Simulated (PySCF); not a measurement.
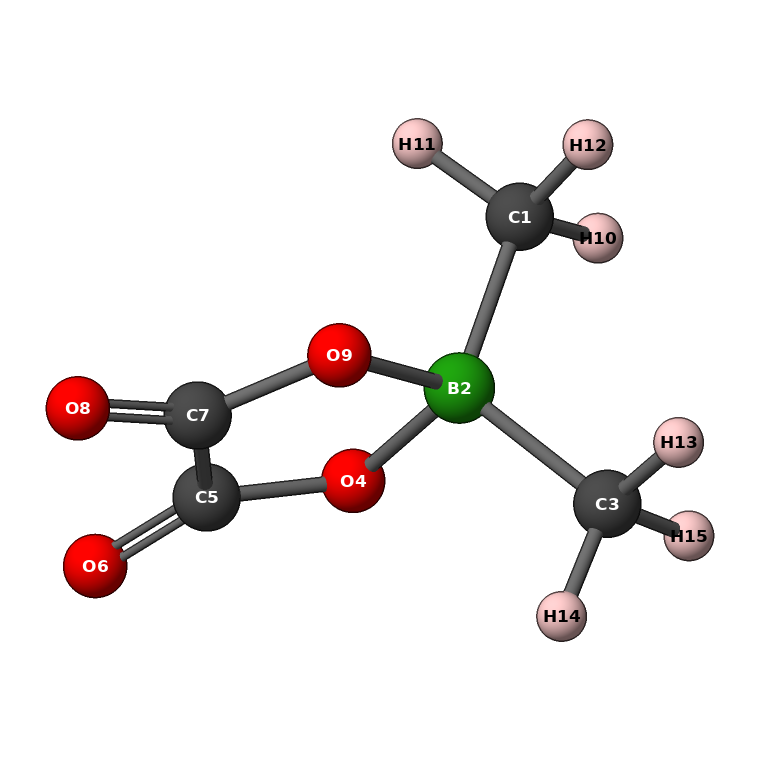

The questions are on isotropic NMR shieldings of the O atoms. The species has charge −1 and is a spin singlet. The geometry was computed by an optimisation with GFN2-xTB. No frequency run is at hand to confirm it as a minimum. Properties computed with GIAO PBE0/pcSseg-1 NMR shielding, non-relativistic, gas phase (PySCF 2.14.0).

List the isotropic NMR shieldings of the O atoms.

| atom | σ (ppm) |
| --- | --- |
| O4 | 64.7 |
| O6 | −52.9 |
| O8 | −52.9 |
| O9 | 64.7 |

The geometry is semi-empirical. Around B such bond lengths and angles can be off by a tenth of an ångström or more and by several degrees, and values that hang on the shape move with them.

The PBE0/pcSseg-1 NMR shielding run behind this (15 atoms in its input) needed 1.7 min of wall time on one thread (processor not recorded).
